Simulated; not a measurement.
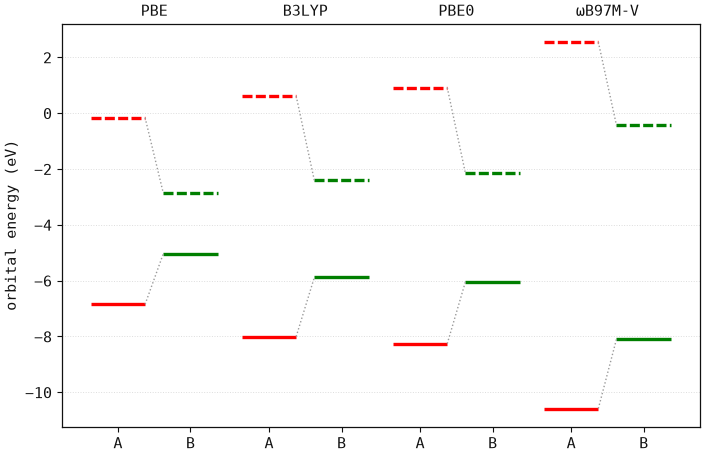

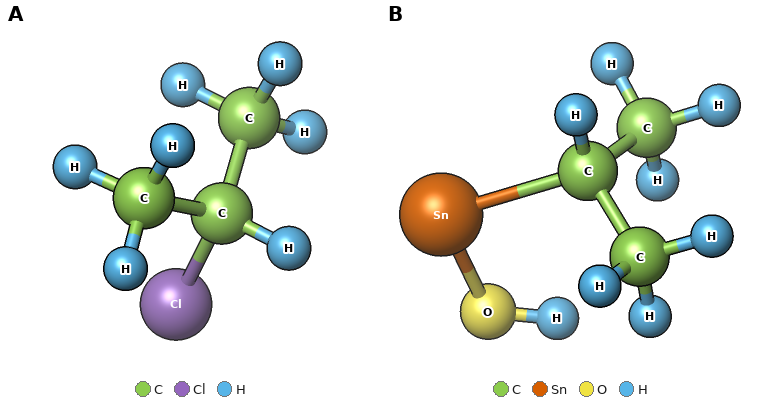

One change: A, C₃H₇Cl (SMILES CC(C)Cl), becomes B, C₃H₈OSn (SMILES C[CH](C)[Sn][OH]). Cl on C is replaced by SnHO (bound through Sn). HOMO (solid) and LUMO (dashed) computed in def2-TZVPP at PBE0-D4/def2-TZVP geometries, both minima by their frequencies, gas phase. Empty levels above zero depend strongly on the basis.

What does the change do to HOMO and LUMO?

Answer. PBE: the HOMO rises by 1.81 eV, the LUMO falls by 2.69 eV, and the separation goes from 6.68 to 2.18 eV. B3LYP: the HOMO rises by 2.12 eV, the LUMO falls by 3.02 eV, and the separation goes from 8.61 to 3.48 eV. PBE0: the HOMO rises by 2.21 eV, the LUMO falls by 3.06 eV, and the separation goes from 9.17 to 3.89 eV. ωB97M-V: the HOMO rises by 2.49 eV, the LUMO falls by 2.98 eV, and the separation goes from 13.13 to 7.66 eV.

Do the functionals agree on the effect?

Answer. They agree on the direction for both levels; the HOMO shift lies between 1.81 and 2.49 eV and the LUMO shift between −3.06 and −2.69 eV, while the separations themselves differ by up to 6.4 eV between functionals.

Note: core potentials past krypton; spin-orbit coupling is left out, and with Sn it can shift these values; one conformer of each flexible molecule.
